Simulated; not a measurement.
# CF2Si2 (SMILES F[Si](F)=C=[Si]): what the fields show

The calculation's input:

```
crystal:
  periodic: [false, false, false]
  atoms:
    - {symbol: C, position_ang: [0.423756, -0.428405, -0.029703]}
    - {symbol: F, position_ang: [-0.152935, 2.043506, -1.527926]}
    - {symbol: F, position_ang: [-1.871651, 1.409634, 0.171059]}
    - {symbol: Si, position_ang: [-0.474234, 0.919172, -0.435356]}
    - {symbol: Si, position_ang: [1.324043, -1.777338, 0.376967]}
basis:
  gaussian: {orbitals: def2-TZVPD}
hamiltonian: {xc: pbe0}
output: {forces: true, orbitals: {seedname: orbitals}}
```

Run with:

```sh
dft run input.yaml --threads 1 --pin off --max-ram 2610MiB --events-out events.jsonl --progress --plain --runs-dir runs
```

Geometry: PBE0-D3(BJ)/def2-SVP.

All numbers below come from an electronic-structure code, isolated molecule in a Gaussian basis; Kohn-Sham density functional theory, functional PBE0.

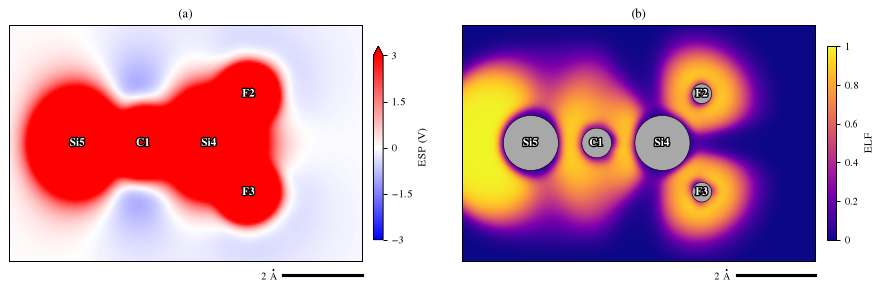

Figure 1. (a) molecular electrostatic potential; (b) ELF on the molecular plane. Grey discs cover the atomic cores in the ELF map.

Q: What do the fields say about this system?

A:
- The section cuts through C, F and Si sites.
- Si–F (1.60 Å): the ELF peaks at about 0.85 in the valence shell of F, 0.6 Å from its nucleus, and is about 0.55 at the midpoint.
- C–Si (1.67 Å): the ELF peaks at about 0.85 between the atoms: localised, covalent bonding.
- The ELF also peaks beside F3, Si5 and F2, away from the bonds: lone-pair regions.
- In this plane, outside the dense part of the molecule, the potential is most negative (−0.9 V) near C1.

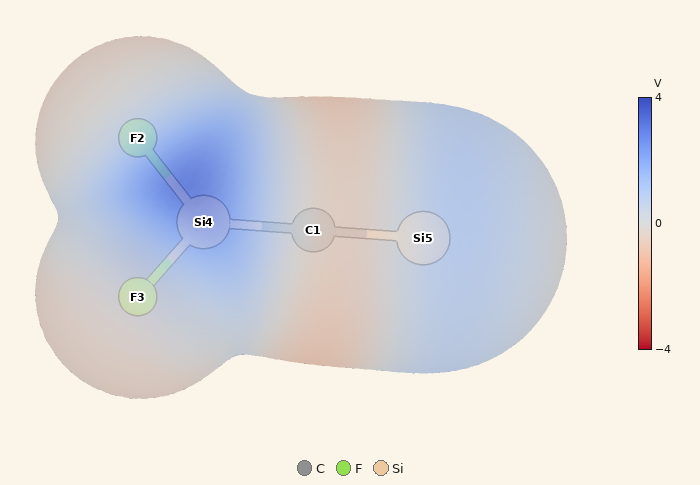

Figure 2. The electrostatic potential painted on the density surface at 0.002 e/bohr³, seen at a tilt; red is negative and blue positive.

Q: Describe the electrostatic potential map.

A: The most negative region (about −0.7 V) lies over C1 and Si5, the most positive (about +3.1 V) over Si4.

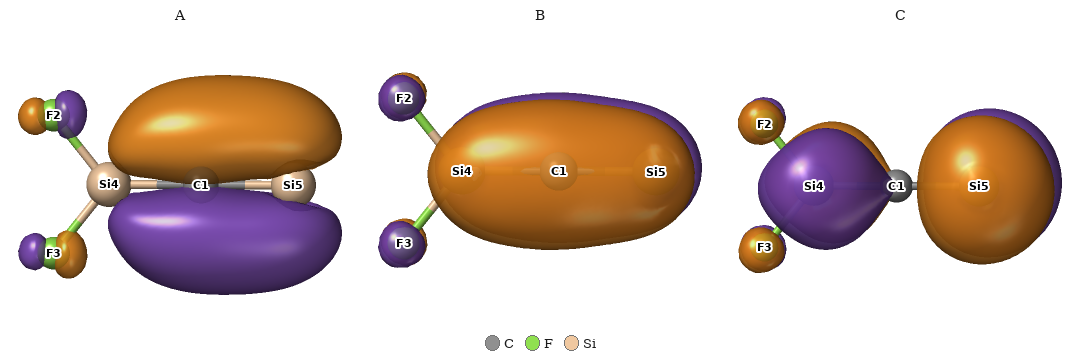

Figure 3. Three frontier orbitals at ±0.08 Å⁻³ᐟ² (orange and purple are the two phases), in no order.

Q: Order the three orbitals by energy and name them.

A: B is the HOMO−1 (−7.52 eV). It lies mainly on C1 (about 50 %), Si5 (about 25 %) and Si4 (about 25 %); it changes sign across the molecular plane (π type); π-bonding across C1–Si4 and C1–Si5. A is the HOMO (−7.17 eV). It lies mainly on C1 (about 50 %), Si5 (about 30 %) and Si4 (about 15 %); it is symmetric in the molecular plane (an in-plane orbital: σ, lone-pair or in-plane π type). C is the LUMO (−2.52 eV). Its weight (Hirshfeld) is mainly on Si5 (about 60 %), Si4 (about 30 %) and C1 (about 10 %); it changes sign across the molecular plane (π type).

Q: What is the HOMO–LUMO gap?

A: 4.65 eV between the orbital energies.

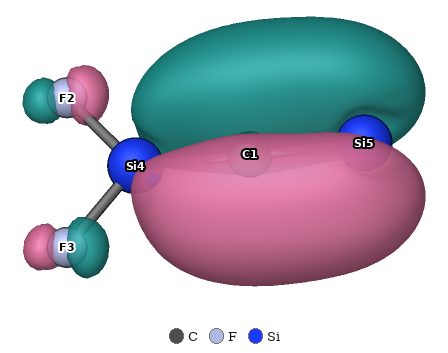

Figure 4. The HOMO at ±0.08 Å⁻³ᐟ² (teal and pink are the two phases), seen at a tilt.

Q: Where does this orbital lie, and at what energy?

A: It lies mainly on C1 (about 50 %), Si5 (about 30 %) and Si4 (about 15 %); it is symmetric in the molecular plane (an in-plane orbital: σ, lone-pair or in-plane π type). Its energy is −7.17 eV.

Run time: the run behind this (5 atoms in its input) needed 9 s of wall time on one thread of Intel Xeon 6975P-C (Granite Rapids). The host was shared, and the program was a development build.
